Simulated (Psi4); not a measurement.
# Frequency calculation of SiH$_{2}$OF$_{2}$

The run: frequency calculation of SiH$_{2}$OF$_{2}$, SMILES O[SiH](F)F. Method and program: M06-2X/def2-SVP, RKS (Psi4 1.11).

The geometry was optimised with M06-2X/def2-SVP (4 decimals).

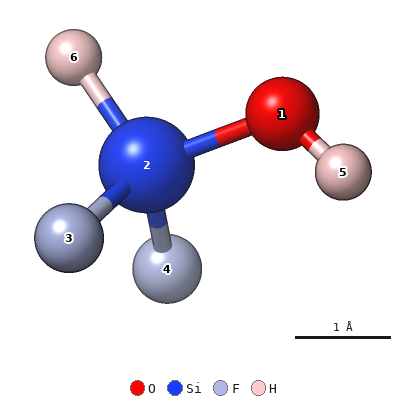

Figure 1. The structure as given in the input (ball-and-stick view, seen at a tilt; atoms are numbered from 1 in the order of the input). Bond lengths as drawn: F–Si 1.61 Å, H–O 0.96 Å, H–Si 1.46 Å and O–Si 1.63 Å.

The input (run_ase.py)
```python
import numpy as np
from ase.calculators.psi4 import Psi4
from ase.io import read
from ase.vibrations import Vibrations

mol = read('f2h2osi.sdf')
calc = Psi4(atoms=mol, method='m06-2x', basis='def2-SVP', memory='1600MB', num_threads=1, charge=0, multiplicity=1, label='f2h2osi', reference='rks')
mol.calc = calc

vib = Vibrations(mol, delta=0.005)
vib.run()
vib.summary()
```

File f2h2osi.sdf
```

     RDKit          3D

  6  5  0  0  0  0  0  0  0  0999 V2000
    0.0282    1.1502   -0.5619 O   0  0  0  0  0  0  0  0  0  0  0  0
    0.1285   -0.2314    0.2939 Si  0  0  0  0  0  4  0  0  0  0  0  0
    0.7375   -1.4175   -0.6035 F   0  0  0  0  0  0  0  0  0  0  0  0
   -1.3321   -0.7449    0.7252 F   0  0  0  0  0  0  0  0  0  0  0  0
   -0.4817    1.1851   -1.3773 H   0  0  0  0  0  0  0  0  0  0  0  0
    0.9579   -0.0022    1.4700 H   0  0  0  0  0  0  0  0  0  0  0  0
  2  1  1  0
  3  2  1  0
  4  2  1  0
  5  1  1  0
  6  2  1  0
M  END
$$$$
```

Machine: 1 thread of Intel Xeon (Granite Rapids), 64 GiB of memory available, shared host.

Run as:
```bash
python run_ase.py
```

What the program printed
```
gradient() will perform analytic gradient computation.

   => Loading Basis Set <=

    Name: DEF2-SVP
    Role: ORBITAL
    Keyword: BASIS

         ---------------------------------------------------------
                                   SCF
                              RKS Reference
                        1 Threads,   1525 MiB Core
         ---------------------------------------------------------

  ==> Geometry <==

    Molecular point group: c1
    Full point group: C1

    Geometry (in Angstrom), charge = 0, multiplicity = 1:

       Center              X                  Y                   Z               Mass
    ------------   -----------------  -----------------  -----------------  -----------------
         O            0.108815457725     1.483196781433    -0.581492309544    15.994914619570
         SI           0.209115457725     0.101596781433     0.274307690456    27.976926534650
         F            0.818115457725    -1.084503218567    -0.623092309544    18.998403162730
         F           -1.251484542275    -0.411903218567     0.705607690456    18.998403162730
         H           -0.401084542275     1.518096781433    -1.396892309544     1.007825032230
         H            1.038515457725     0.330796781433     1.455407690456     1.007825032230

  Running in c1 symmetry.

  Rotational constants: A =      0.23407  B =      0.22386  C =      0.13295 [cm^-1]
  Rotational constants: A =   7017.28520  B =   6711.10472  C =   3985.76953 [MHz]
  Nuclear repulsion =  186.322395082415795

  Charge       = 0
  Multiplicity = 1
  Electrons    = 42
  Nalpha       = 21
  Nbeta        = 21

  ==> Algorithm <==

  SCF Algorithm Type is DF.
  DIIS enabled.
  MOM disabled.
  Fractional occupation disabled.
  Guess Type is SAD.
  Energy threshold   = 1.00e-08
  Density threshold  = 1.00e-08
  Integral threshold = 1.00e-12

  ==> Primary Basis <==

  Basis Set: DEF2-SVP
    Blend: DEF2-SVP
    Number of shells: 32
    Number of basis functions: 70
    Number of Cartesian functions: 74
    Spherical Harmonics?: true
    Max angular momentum: 2

  ==> DFT Potential <==

   => LibXC <=

    Version 7.1.2

   => Composite Functional: M06-2X <=

    Deriv               =              1
    GGA                 =           TRUE
    Meta                =           TRUE

    Exchange Hybrid     =           TRUE
    MP2 Hybrid          =          FALSE

   => Exchange Functionals <=

    1.0000   XC_HYB_MGGA_X_M06_2X

   => Exact (HF) Exchange <=

    0.5400               HF

   => Correlation Functionals <=

    1.0000   XC_MGGA_C_M06_2X

   => LibXC Density Thresholds  <==

    XC_MGGA_C_M06_2X:  1.00E-12
    XC_HYB_MGGA_X_M06_2X:  1.00E-15

   => Molecular Quadrature <=

    Radial Scheme          =       TREUTLER
    Pruning Scheme         =           NONE
    Nuclear Scheme         =       TREUTLER

    Blocking Scheme        =         OCTREE
    BS radius alpha        =              1
    Pruning alpha          =              1
    Radial Points          =             75
    Spherical Points       =            302
    Total Points           =         130556
    Total Blocks           =           1048
    Max Points             =            256
    Max Functions          =             68
    Weights Tolerance      =       1.00E-15

   => Loading Basis Set <=

    Name: (DEF2-SVP AUX)
    Role: JKFIT
    Keyword: DF_BASIS_SCF

  ==> Integral Setup <==

  DFHelper Memory: AOs need 0.017 GiB; user supplied 0.596 GiB.
  SCF_SUBTYPE=INCORE selected. In-core MEM_DF algorithm will be used.
  Using in-core AOs.

  ==> MemDFJK: Density-Fitted J/K Matrices <==

    J tasked:                   Yes
    K tasked:                   Yes
    wK tasked:                   No
    Memory [MiB]:               610
    Algorithm:                 Core
    Schwarz Cutoff:           1E-12
    Mask sparsity (%):       0.3673
    Fitting Condition:        1E-10

   => Auxiliary Basis Set <=

  Basis Set: (DEF2-SVP AUX)
    Blend: DEF2-UNIVERSAL-JKFIT
    Number of shells: 125
    Number of basis functions: 395
    Number of Cartesian functions: 474
    Spherical Harmonics?: true
    Max angular momentum: 4

  Cached 100.0% of DFT collocation blocks in 0.521 [GiB].

  Minimum eigenvalue in the overlap matrix is 2.8822074796E-02.
  Reciprocal condition number of the overlap matrix is 7.2356260192E-03.
    Using symmetric orthogonalization.

  ==> Pre-Iterations <==

  SCF Guess: Superposition of Atomic Densities via on-the-fly atomic UHF (no occupation information).

   -------------------------
    Irrep   Nso     Nmo
   -------------------------
     A         70      70
   -------------------------
    Total      70      70
   -------------------------

  ==> Iterations <==

                           Total Energy        Delta E     RMS |[F,P]|

   @DF-RKS iter SAD:  -564.65571913233180   -5.64656e+02   0.00000e+00
   @DF-RKS iter   1:  -565.21956111467227   -5.63842e-01   8.88649e-03 DIIS/ADIIS
   @DF-RKS iter   2:  -565.19454736990599    2.50137e-02   9.82650e-03 DIIS/ADIIS
   @DF-RKS iter   3:  -565.35563409848169   -1.61087e-01   4.34736e-04 DIIS/ADIIS
   @DF-RKS iter   4:  -565.35590442634236   -2.70328e-04   2.67313e-04 DIIS/ADIIS
   @DF-RKS iter   5:  -565.35601899551955   -1.14569e-04   5.24626e-05 DIIS
   @DF-RKS iter   6:  -565.35602432344820   -5.32793e-06   7.91813e-06 DIIS
   @DF-RKS iter   7:  -565.35602445699976   -1.33552e-07   9.00211e-07 DIIS
   @DF-RKS iter   8:  -565.35602446105577   -4.05601e-09   2.09507e-07 DIIS
   @DF-RKS iter   9:  -565.35602446122471   -1.68939e-10   3.26438e-08 DIIS
   @DF-RKS iter  10:  -565.35602446123187   -7.16227e-12   1.10858e-08 DIIS
   @DF-RKS iter  11:  -565.35602446123187    0.00000e+00   7.22077e-09 DIIS
  Energy and wave function converged.

  ==> Post-Iterations <==

   Electrons on quadrature grid:
      Ntotal   =   41.9999124619 ; deviation = -8.754e-05

    Orbital Energies [Eh]
    ---------------------

    Doubly Occupied:

       1A    -67.116888     2A    -25.246163     3A    -25.245954
       4A    -19.658138     5A     -5.643539     6A     -3.958268
       7A     -3.957839     8A     -3.955432     9A     -1.319595
      10A     -1.298335    11A     -1.132983    12A     -0.682679
      13A     -0.616624    14A     -0.585688    15A     -0.566218
      16A     -0.546684    17A     -0.526368    18A     -0.510349
      19A     -0.464481    20A     -0.450326    21A     -0.437530

    Virtual:

      22A      0.069035    23A      0.113435    24A      0.115778
      25A      0.167115    26A      0.175505    27A      0.249525
      28A      0.426970    29A      0.450022    30A      0.455400
      31A      0.501488    32A      0.540611    33A      0.552160
      34A      0.708999    35A      0.857069    36A      0.867844
      37A      0.929600    38A      1.040067    39A      1.091059
      40A      1.172322    41A      1.212084    42A      1.275302
      43A      1.287922    44A      1.310970    45A      1.382906
      46A      1.402090    47A      1.436176    48A      1.497039
      49A      1.547133    50A      1.652391    51A      1.748528
      52A      1.766534    53A      1.860072    54A      2.121605
      55A      2.264921    56A      2.735396    57A      2.885375
      58A      2.988969    59A      3.119538    60A      3.130258
      61A      3.137353    62A      3.150079    63A      3.158033
      64A      3.200435    65A      3.268254    66A      3.291485
      67A      3.359319    68A      3.583831    69A      3.658923
      70A      3.690531

    Final Occupation by Irrep:
              A
    DOCC [    21 ]
    NA   [    21 ]
    NB   [    21 ]

  @DF-RKS Final Energy:  -565.35602446123187

   => Energetics <=

    Nuclear Repulsion Energy =            186.3223950824157953
    One-Electron Energy =               -1155.4386829242278054
    Two-Electron Energy =                 428.2300889657175276
    DFT Exchange-Correlation Energy =     -24.4698255851375706
    Empirical Dispersion Energy =           0.0000000000000000
    VV10 Nonlocal Energy =                  0.0000000000000000
    Total Energy =                       -565.3560244612319821

Computation Completed

Properties will be evaluated at   0.000000,   0.000000,   0.000000 [a0]

Properties computed using the SCF density matrix

 Multipole Moments:

 ------------------------------------------------------------------------------------
     Multipole            Electronic (a.u.)      Nuclear  (a.u.)        Total (a.u.)
 ------------------------------------------------------------------------------------

 L = 1.  Multiply by 2.5417464519 to convert [e a0] to [Debye]
 Dipole X            :         -1.0519159            1.0114744           -0.0404415
 Dipole Y            :         -2.7528966            3.1542644            0.4013678
 Dipole Z            :         -0.2513033           -0.0197987           -0.2711020
 Magnitude           :                                                    0.4860328

 ------------------------------------------------------------------------------------

	total time  =          4 seconds =       0.07 minutes

         ------------------------------------------------------------
                                   SCF GRAD
         ------------------------------------------------------------

  ==> Geometry <==

    Molecular point group: c1
    Full point group: C1

    Geometry (in Angstrom), charge = 0, multiplicity = 1:

       Center              X                  Y                   Z               Mass
    ------------   -----------------  -----------------  -----------------  -----------------
         O            0.108815457725     1.483196781433    -0.581492309544    15.994914619570
         SI           0.209115457725     0.101596781433     0.274307690456    27.976926534650
         F            0.818115457725    -1.084503218567    -0.623092309544    18.998403162730
         F           -1.251484542275    -0.411903218567     0.705607690456    18.998403162730
         H           -0.401084542275     1.518096781433    -1.396892309544     1.007825032230
         H            1.038515457725     0.330796781433     1.455407690456     1.007825032230

  Nuclear repulsion =  186.322395082415795

  ==> Basis Set <==

  Basis Set: DEF2-SVP
    Blend: DEF2-SVP
    Number of shells: 32
    Number of basis functions: 70
    Number of Cartesian functions: 74
    Spherical Harmonics?: true
    Max angular momentum: 2

  ==> DFJKGrad: Density-Fitted SCF Gradients <==

    Gradient:                    1
    J tasked:                  Yes
    K tasked:                  Yes
    wK tasked:                  No
    Integrals threads:           1
    Memory [MiB]:             1144
    Schwarz Cutoff:          1E-12
    Fitting Condition:       1E-10

   => Auxiliary Basis Set <=

  Basis Set: (DEF2-SVP AUX)
    Blend: DEF2-UNIVERSAL-JKFIT
    Number of shells: 125
    Number of basis functions: 395
    Number of Cartesian functions: 474
    Spherical Harmonics?: true
    Max angular momentum: 4

  ==> DFT Potential <==

   => LibXC <=

    Version 7.1.2

   => Composite Functional: M06-2X <=

    Deriv               =              1
    GGA                 =           TRUE
    Meta                =           TRUE

    Exchange Hybrid     =           TRUE
    MP2 Hybrid          =          FALSE

   => Exchange Functionals <=

    1.0000   XC_HYB_MGGA_X_M06_2X

   => Exact (HF) Exchange <=

    0.5400               HF

   => Correlation Functionals <=

    1.0000   XC_MGGA_C_M06_2X

   => LibXC Density Thresholds  <==

    XC_MGGA_C_M06_2X:  1.00E-12
    XC_HYB_MGGA_X_M06_2X:  1.00E-15

   => Molecular Quadrature <=

    Radial Scheme          =       TREUTLER
    Pruning Scheme         =           NONE
    Nuclear Scheme         =       TREUTLER

    Blocking Scheme        =         OCTREE
    BS radius alpha        =              1
    Pruning alpha          =              1
    Radial Points          =             75
    Spherical Points       =            302
    Total Points           =         130556
    Total Blocks           =           1048
    Max Points             =            256
    Max Functions          =             68
    Weights Tolerance      =       1.00E-15

  -Total Gradient:
     Atom            X                  Y                   Z
    ------   -----------------  -----------------  -----------------
       1        0.000425810783     0.000797430822     0.000312955669
       2       -0.000742738547    -0.000325400776    -0.001317059931
       3        0.000194810994     0.000188280230    -0.000153578273
       4       -0.000026877297     0.000339483936     0.000155158109
       5        0.000094058782     0.000023604433     0.000142880294
       6        0.000459900340     0.000452511735     0.000733504086

	total time  =          0 seconds =       0.00 minutes
```

Standard output
```
---------------------
  #    meV     cm^-1
---------------------
  0   10.1i     81.5i
  1    2.7i     21.8i
  2    2.1i     17.2i
  3    1.9i     15.3i
  4    0.9       7.1
  5    1.3      10.4
  6   24.6     198.1
  7   38.8     312.7
  8   44.8     361.3
  9   48.0     387.5
 10   92.2     743.5
 11  104.5     842.7
 12  105.9     854.1
 13  110.8     893.5
 14  122.5     987.8
 15  126.8    1022.8
 16  301.7    2433.3
 17  488.5    3939.8
---------------------
Zero-point energy: 0.806 eV
```

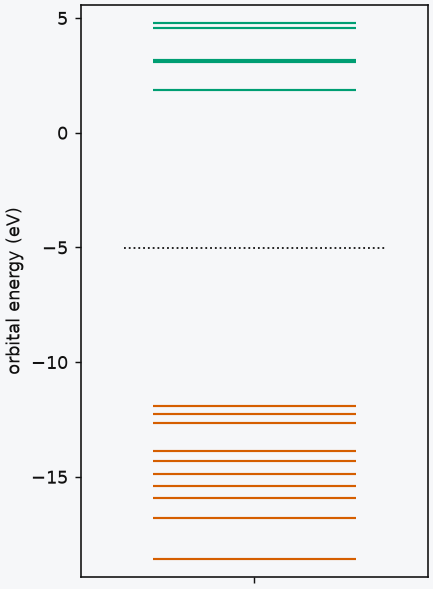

Figure 2. Orbital energies near the frontier; the dotted line parts filled from empty levels, and levels within 0.02 eV of each other stand side by side. Highest filled −11.90 eV, lowest empty 1.88 eV, 13.78 eV apart.

Results in brief

- outcome: converged
- total energy: −565.356025 hartree
- basis functions: 70
- HOMO: −11.90 eV
- LUMO: 1.88 eV
- dipole moment: 1.23 D
- wall time: 2.7 min
- peak memory: 1.5 GiB
